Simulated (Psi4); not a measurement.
BH2Cl: single-point calculation

- system: BH2Cl
- method: CCSD(T)/def2-SVP, RHF (Psi4 1.11)

The geometry comes from this level: PBE0-D4/def2-TZVP.

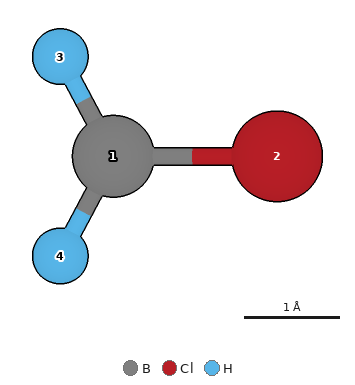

Figure 1. The structure (ball-and-stick view, seen on its broad side; atoms are numbered from 1 in the order of the input). Bond lengths as drawn: B–Cl 1.73 Å and B–H 1.19 Å.

The input (calc.in):
```
memory 1600 MB

molecule {
  B     -0.116700     0.021700    -0.075300
  Cl     1.365000    -0.395300     0.721200
  H     -1.106200    -0.559500     0.240400
  H     -0.086600     0.872800    -0.906600
  units angstrom
  symmetry c1
}

set globals {
  basis def2-SVP
  reference rhf
  puream true
  scf_type pk
  num_frozen_docc 6
  d_convergence 1e-10
  e_convergence 1e-10
}

result, w = energy("ccsd(t)", return_wfn=True)
print_variables()
```

Run on 1 thread of Intel Xeon @ 2.50GHz (Skylake/Cascade Lake), 12 GiB of memory available, shared host.

Command:
```bash
psi4 -n 1 calc.in calc.out
```

Output:
```
Psi4 1.11 release

   => Loading Basis Set <=

    Name: DEF2-SVP
    Role: ORBITAL
    Keyword: BASIS

         ---------------------------------------------------------
                                   SCF
                              RHF Reference
                        1 Threads,   1525 MiB Core
         ---------------------------------------------------------

  ==> Geometry <==

    Molecular point group: c1
    Full point group: C1

    Geometry (in Angstrom), charge = 0, multiplicity = 1:

       Center              X                  Y                   Z               Mass
    ------------   -----------------  -----------------  -----------------  -----------------
         B           -1.059437533488     0.298163453928    -0.569512144441    11.009305360000
         CL           0.422262466512    -0.118836546072     0.226987855559    34.968852682000
         H           -2.048937533488    -0.283036546072    -0.253812144441     1.007825032230
         H           -1.029337533488     1.149263453928    -1.400812144441     1.007825032230

  Running in c1 symmetry.

  Rotational constants: A =      7.59155  B =      0.52730  C =      0.49305 [cm^-1]
  Rotational constants: A = 227588.80103  B =  15807.98985  C =  14781.30193 [MHz]
  Nuclear repulsion =   37.783015982108225

  Charge       = 0
  Multiplicity = 1
  Electrons    = 24
  Nalpha       = 12
  Nbeta        = 12

  ==> Algorithm <==

  SCF Algorithm Type is PK.
  DIIS enabled.
  MOM disabled.
  Fractional occupation disabled.
  Guess Type is SAD.
  Energy threshold   = 1.00e-10
  Density threshold  = 1.00e-10
  Integral threshold = 1.00e-12

  ==> Primary Basis <==

  Basis Set: DEF2-SVP
    Blend: DEF2-SVP
    Number of shells: 20
    Number of basis functions: 42
    Number of Cartesian functions: 44
    Spherical Harmonics?: true
    Max angular momentum: 2

  ==> Integral Setup <==

  Using in-core PK algorithm.
   Calculation information:
      Number of atoms:                   4
      Number of AO shells:              20
      Number of primitives:             40
      Number of atomic orbitals:        44
      Number of basis functions:        42

      Integral cutoff                 1.00e-12
      Number of threads:                 1

  Performing in-core PK
  Using 816312 doubles for integral storage.
  We computed 21942 shell quartets total.
  Whereas there are 22155 unique shell quartets.

  ==> DiskJK: Disk-Based J/K Matrices <==

    J tasked:                  Yes
    K tasked:                  Yes
    wK tasked:                  No
    Memory [MiB]:             1144
    Schwarz Cutoff:          1E-12

  Minimum eigenvalue in the overlap matrix is 1.8743197806E-02.
  Reciprocal condition number of the overlap matrix is 4.6600432549E-03.
    Using symmetric orthogonalization.

  ==> Pre-Iterations <==

  SCF Guess: Superposition of Atomic Densities via on-the-fly atomic UHF (no occupation information).

   -------------------------
    Irrep   Nso     Nmo
   -------------------------
     A         42      42
   -------------------------
    Total      42      42
   -------------------------

  ==> Iterations <==

                        Total Energy        Delta E     RMS |[F,P]|

   @RHF iter SAD:  -484.69268568630224   -4.84693e+02   0.00000e+00
   @RHF iter   1:  -485.19574297468773   -5.03057e-01   2.35320e-03 ADIIS/DIIS
   @RHF iter   2:  -485.20387675433750   -8.13378e-03   6.30391e-04 ADIIS/DIIS
   @RHF iter   3:  -485.20475074701494   -8.73993e-04   2.71693e-04 ADIIS/DIIS
   @RHF iter   4:  -485.20488340218924   -1.32655e-04   6.15625e-05 DIIS
   @RHF iter   5:  -485.20489791831289   -1.45161e-05   1.78946e-05 DIIS
   @RHF iter   6:  -485.20489909147784   -1.17316e-06   3.19837e-06 DIIS
   @RHF iter   7:  -485.20489911895277   -2.74749e-08   5.76925e-07 DIIS
   @RHF iter   8:  -485.20489911956452   -6.11749e-10   8.39499e-08 DIIS
   @RHF iter   9:  -485.20489911958066   -1.61435e-11   8.90832e-09 DIIS
   @RHF iter  10:  -485.20489911958123   -5.68434e-13   1.60582e-09 DIIS
   @RHF iter  11:  -485.20489911958117    5.68434e-14   3.56814e-10 DIIS
   @RHF iter  12:  -485.20489911958083    3.41061e-13   4.44592e-11 DIIS
  Energy and wave function converged.

  ==> Post-Iterations <==

    Orbital Energies [Eh]
    ---------------------

    Doubly Occupied:

       1A   -104.796980     2A    -10.561714     3A     -8.036185
       4A     -8.034218     5A     -8.033447     6A     -7.671531
       7A     -1.114384     8A     -0.699340     9A     -0.564965
      10A     -0.542257    11A     -0.485141    12A     -0.435929

    Virtual:

      13A      0.076296    14A      0.233192    15A      0.257607
      16A      0.308285    17A      0.316666    18A      0.395555
      19A      0.440745    20A      0.479326    21A      0.780702
      22A      0.811457    23A      0.855143    24A      0.903760
      25A      0.998963    26A      1.015461    27A      1.021752
      28A      1.103354    29A      1.157563    30A      1.158804
      31A      1.298801    32A      1.480809    33A      1.523916
      34A      1.576498    35A      1.576639    36A      1.799751
      37A      1.977841    38A      2.131748    39A      2.141359
      40A      2.366806    41A      2.875367    42A      2.893400

    Final Occupation by Irrep:
              A
    DOCC [    12 ]
    NA   [    12 ]
    NB   [    12 ]

  @RHF Final Energy:  -485.20489911958083

   => Energetics <=

    Nuclear Repulsion Energy =             37.7830159821082248
    One-Electron Energy =                -744.0236442020395771
    Two-Electron Energy =                 221.0357291003504088
    Total Energy =                       -485.2048991195808867

Computation Completed

Properties will be evaluated at   0.000000,   0.000000,   0.000000 [a0]

Properties computed using the SCF density matrix

 Multipole Moments:

 ------------------------------------------------------------------------------------
     Multipole            Electronic (a.u.)      Nuclear  (a.u.)        Total (a.u.)
 ------------------------------------------------------------------------------------

 L = 1.  Multiply by 2.5417464519 to convert [e a0] to [Debye]
 Dipole X            :          1.9920292           -2.2620037           -0.2699744
 Dipole Y            :         -0.5604743            0.6365030            0.0760287
 Dipole Z            :          1.0706499           -1.2158337           -0.1451837
 Magnitude           :                                                    0.3158241

 ------------------------------------------------------------------------------------

	total time  =          1 seconds =       0.02 minutes
 MINTS: Wrapper to libmints.

   Calculation information:
      Number of threads:                 1
      Number of atoms:                   4
      Number of AO shells:              20
      Number of SO shells:              20
      Number of primitives:             40
      Number of atomic orbitals:        44
      Number of basis functions:        42

      Number of irreps:                  1
      Integral cutoff                 1.00e-12
      Number of functions per irrep: [  42 ]

 OEINTS: Overlap, kinetic, potential, dipole, and quadrupole integrals
         stored in file 35.

      Computing two-electron integrals...done
      Computed 388850 non-zero two-electron integrals.
        Stored in file 33.

	Wfn Parameters:
	--------------------
	Wavefunction         = CCSD_T
	Number of irreps     = 1
	Number of MOs        = 42
	Number of active MOs = 36
	AO-Basis             = NONE
	Semicanonical        = false
	Reference            = RHF
	Print Level          = 1

	IRREP	# MOs	# FZDC	# DOCC	# SOCC	# VIRT	# FZVR
	-----	-----	------	------	------	------	------
	 A	   42	    6	    6	    0	    30	    0
	Transforming integrals...
	IWL integrals will be deleted.
	(OO|OO)...
	Presorting SO-basis two-electron integrals.
	Sorting File: SO Ints (nn|nn) nbuckets = 1
	Constructing frozen core operators
	Starting first half-transformation.
	Sorting half-transformed integrals.
	First half integral transformation complete.
	Starting second half-transformation.
	Two-electron integral transformation complete.
	(OO|OV)...
	Starting second half-transformation.
	Two-electron integral transformation complete.
	(OO|VV)...
	Starting second half-transformation.
	Two-electron integral transformation complete.
	(OV|OO)...
	Starting first half-transformation.
	Sorting half-transformed integrals.
	First half integral transformation complete.
	Starting second half-transformation.
	Two-electron integral transformation complete.
	(OV|OV)...
	Starting second half-transformation.
	Two-electron integral transformation complete.
	(OV|VV)...
	Starting second half-transformation.
	Two-electron integral transformation complete.
	(VV|OO)...
	Starting first half-transformation.
	Sorting half-transformed integrals.
	First half integral transformation complete.
	Starting second half-transformation.
	Two-electron integral transformation complete.
	(VV|OV)...
	Starting second half-transformation.
	Two-electron integral transformation complete.
	(VV|VV)...
	Starting second half-transformation.
	Two-electron integral transformation complete.
	Frozen core energy     =   -492.10530047518802

	Size of irrep 0 of <ab|cd> integrals:      0.810 (MW) /      6.480 (MB)
	Total:                                     0.810 (MW) /      6.480 (MB)

	Size of irrep 0 of <ia|bc> integrals:      0.162 (MW) /      1.296 (MB)
	Total:                                     0.162 (MW) /      1.296 (MB)

	Size of irrep 0 of tijab amplitudes:       0.032 (MW) /      0.259 (MB)
	Total:                                     0.032 (MW) /      0.259 (MB)

	Nuclear Rep. energy          =     37.78301598210822
	SCF energy                   =   -485.20489911958083
	One-electron energy          =    -54.08119572993287
	Two-electron energy          =     23.19858110343178
	Reference energy             =   -485.20489911958089

	total time  =          1 seconds =       0.02 minutes
            **************************
            *                        *
            *        CCENERGY        *
            *                        *
            **************************

    Nuclear Rep. energy (wfn)     =   37.783015982108225
    SCF energy          (wfn)     = -485.204899119580830
    Reference energy    (file100) = -485.204899119580887

    Input parameters:
    -----------------
    Wave function   =     CCSD_T
    Reference wfn   =     RHF
    Brueckner       =     No
    Memory (Mbytes) =     1600.0
    Maxiter         =     50
    R_Convergence   =     1.0e-07
    E_Convergence   =     1.0e-10
    Restart         =     Yes
    DIIS            =     Yes
    AO Basis        =     NONE
    ABCD            =     NEW
    Cache Level     =     2
    Cache Type      =     LOW
    Print Level     =     1
    Num. of threads =     1
    # Amps to Print =     10
    Print MP2 Amps? =     No
    Analyze T2 Amps =     No
    Print Pair Ener =     No
    Local CC        =     No
    SCS-MP2         =     False
    SCSN-MP2        =     False
    SCS-CCSD        =     False

MP2 correlation energy -0.2213478058090456
                Solving CC Amplitude Equations
                ------------------------------
  Iter             Energy              RMS        T1Diag      D1Diag    New D1Diag    D2Diag
  ----     ---------------------    ---------   ----------  ----------  ----------   --------
     0        -0.221347805809046    0.000e+00    0.000000    0.000000    0.000000    0.115409
     1        -0.241707171110564    4.944e-02    0.008090    0.024331    0.024331    0.125764
     2        -0.248444015781644    1.577e-02    0.009989    0.030556    0.030556    0.132806
     3        -0.249378538605730    6.772e-03    0.011753    0.036768    0.036768    0.134298
     4        -0.249362734619527    2.585e-03    0.012788    0.040698    0.040698    0.134351
     5        -0.249364348105956    7.696e-04    0.013105    0.041958    0.041958    0.134255
     6        -0.249364294433633    1.692e-04    0.013160    0.042178    0.042178    0.134232
     7        -0.249364751841992    3.945e-05    0.013162    0.042194    0.042194    0.134231
     8        -0.249364996040452    1.101e-05    0.013164    0.042200    0.042200    0.134232
     9        -0.249364841987475    3.001e-06    0.013164    0.042200    0.042200    0.134232
    10        -0.249364854340660    8.880e-07    0.013164    0.042200    0.042200    0.134232
    11        -0.249364868109238    2.456e-07    0.013164    0.042200    0.042200    0.134232
    12        -0.249364878550087    7.787e-08    0.013164    0.042200    0.042200    0.134232
    13        -0.249364879601767    2.224e-08    0.013164    0.042200    0.042200    0.134232
    14        -0.249364879721874    6.751e-09    0.013164    0.042200    0.042200    0.134232
    15        -0.249364879605925    2.425e-09    0.013164    0.042200    0.042200    0.134232
    16        -0.249364879590939    7.081e-10    0.013164    0.042200    0.042200    0.134232
    17        -0.249364879592396    1.767e-10    0.013164    0.042200    0.042200    0.134232

    Iterations converged.

    Largest TIA Amplitudes:
              4   0         0.0383788356
              4   7         0.0157129248
              4  17        -0.0061685941
              5  18        -0.0058876230
              3  19        -0.0053302020
              2   4         0.0047562373
              1   2         0.0045136198
              1   1         0.0039656860
              2   8         0.0038366275
              4  20         0.0037118931

    Largest TIjAb Amplitudes:
      3   3   6   6        -0.0388689374
      4   4   0   0        -0.0387655412
      1   1   0   0        -0.0349017320
      4   4  14  14        -0.0316593947
      4   4  17  17        -0.0265649415
      4   4  12  12        -0.0263867258
      4   4  11  11        -0.0255316108
      1   3   3   6         0.0248682161
      3   1   6   3         0.0248682161
      1   1   3   3        -0.0232759009

    SCF energy       (wfn)                    = -485.204899119580830
    Reference energy (file100)                = -485.204899119580887

    Opposite-spin MP2 correlation energy      =   -0.171401144649466
    Same-spin MP2 correlation energy          =   -0.049946661159580
    Singles MP2 correlation energy            =   -0.000000000000000
    MP2 correlation energy                    =   -0.221347805809046
      * MP2 total energy                      = -485.426246925389933

    Opposite-spin CCSD correlation energy     =   -0.200614127524104
    Same-spin CCSD correlation energy         =   -0.048750752068292
    Singles CCSD correlation energy           =    0.000000000000000
    CCSD correlation energy                   =   -0.249364879592396
      * CCSD total energy                     = -485.454263999173293

            **************************
            *                        *
            *        CCTRIPLES       *
            *                        *
            **************************

    Wave function   =    CCSD_T
    Reference wfn   =      RHF

    Nuclear Rep. energy (wfn)                =   37.783015982108225
    SCF energy          (wfn)                = -485.204899119580830
    Reference energy    (file100)            = -485.204899119580887
    CCSD energy         (file100)            =   -0.249364879592396
    Total CCSD energy   (file100)            = -485.454263999173293

    Number of ijk index combinations:               56
    Approx. words needed per explicit thread:          108000
    Number of threads for explicit ijk threading:    1

    MKL num_threads set to 1 for explicit threading.

    (T) energy                                =   -0.005569793275003
      * CCSD(T) total energy                  = -485.459833792448308

  Variable Map:
  ----------------------------------------------------------------------------
  "(T) CORRECTION ENERGY"                 =>      -0.005569793275
  "CC D1 DIAGNOSTIC"                      =>       0.042200334003
  "CC D2 DIAGNOSTIC"                      =>       0.134231670700
  "CC NEW D1 DIAGNOSTIC"                  =>       0.042200334003
  "CC T1 DIAGNOSTIC"                      =>       0.013163837136
  "CCSD CORRELATION ENERGY"               =>      -0.249364879592
  "CCSD DOUBLES ENERGY"                   =>      -0.249364879592
  "CCSD ITERATIONS"                       =>      17.000000000000
  "CCSD OPPOSITE-SPIN CORRELATION ENERGY" =>      -0.200614127524
  "CCSD SAME-SPIN CORRELATION ENERGY"     =>      -0.048750752068
  "CCSD SINGLES ENERGY"                   =>       0.000000000000
  "CCSD TOTAL ENERGY"                     =>    -485.454263999173
  "CCSD(T) CORRELATION ENERGY"            =>      -0.254934672867
  "CCSD(T) TOTAL ENERGY"                  =>    -485.459833792448
  "CURRENT CORRELATION ENERGY"            =>      -0.254934672867
  "CURRENT ENERGY"                        =>    -485.459833792448
  "CURRENT REFERENCE ENERGY"              =>    -485.204899119581
  "DD SOLVATION ENERGY"                   =>       0.000000000000
  "HF KINETIC ENERGY"                     =>     485.066463729746
  "HF POTENTIAL ENERGY"                   =>    -970.271362849326
  "HF TOTAL ENERGY"                       =>    -485.204899119581
  "HF VIRIAL RATIO"                       =>       2.000285394683
  "MP2 CORRELATION ENERGY"                =>      -0.221347805809
  "MP2 DOUBLES ENERGY"                    =>      -0.221347805809
  "MP2 OPPOSITE-SPIN CORRELATION ENERGY"  =>      -0.171401144649
  "MP2 SAME-SPIN CORRELATION ENERGY"      =>      -0.049946661160
  "MP2 SINGLES ENERGY"                    =>      -0.000000000000
  "MP2 TOTAL ENERGY"                      =>    -485.426246925390
  "NUCLEAR REPULSION ENERGY"              =>      37.783015982108
  "ONE-ELECTRON ENERGY"                   =>    -744.023644202040
  "PCM POLARIZATION ENERGY"               =>       0.000000000000
  "PE ENERGY"                             =>       0.000000000000
  "SCF ITERATION ENERGY"                  =>    -485.204899119581
  "SCF ITERATIONS"                        =>      12.000000000000
  "SCF TOTAL ENERGY"                      =>    -485.204899119581
  "TWO-ELECTRON ENERGY"                   =>     221.035729100350

  Array Variable Map:
  ----------------------------------------------------------------------------
  "CURRENT DIPOLE"                        =>      -0.269974449618 ... -0.145183714700 1 by 3
  "SCF DIPOLE"                            =>      -0.269974449618 ... -0.145183714700 1 by 3
  "SCF TOTAL ENERGIES"                    =>    -484.692685686302 ... -485.204899119581 1 by 13

    Psi4 run time: 0:00:02.79
```

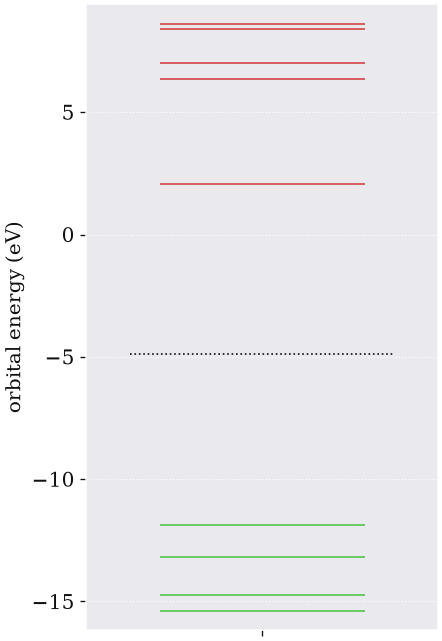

Figure 2. Orbital energies near the frontier (SCF reference); the dotted line parts filled from empty levels, and levels within 0.02 eV of each other stand side by side. Highest filled −11.86 eV, lowest empty 2.08 eV, 13.94 eV apart.

Results in brief:

- outcome: converged
- total energy: −485.459834 hartree
- SCF energy: −485.204899 hartree
- MP2 energy: −485.426247 hartree
- CCSD energy: −485.454264 hartree
- correlation energy: −0.254935 hartree
- (T) correction: −0.005570 hartree
- basis functions: 42
- T1 diagnostic: 0.013
- HOMO of the SCF reference: −11.86 eV
- LUMO of the SCF reference: 2.08 eV
- wall time: 4.2 s
- peak memory: 0.21 GiB
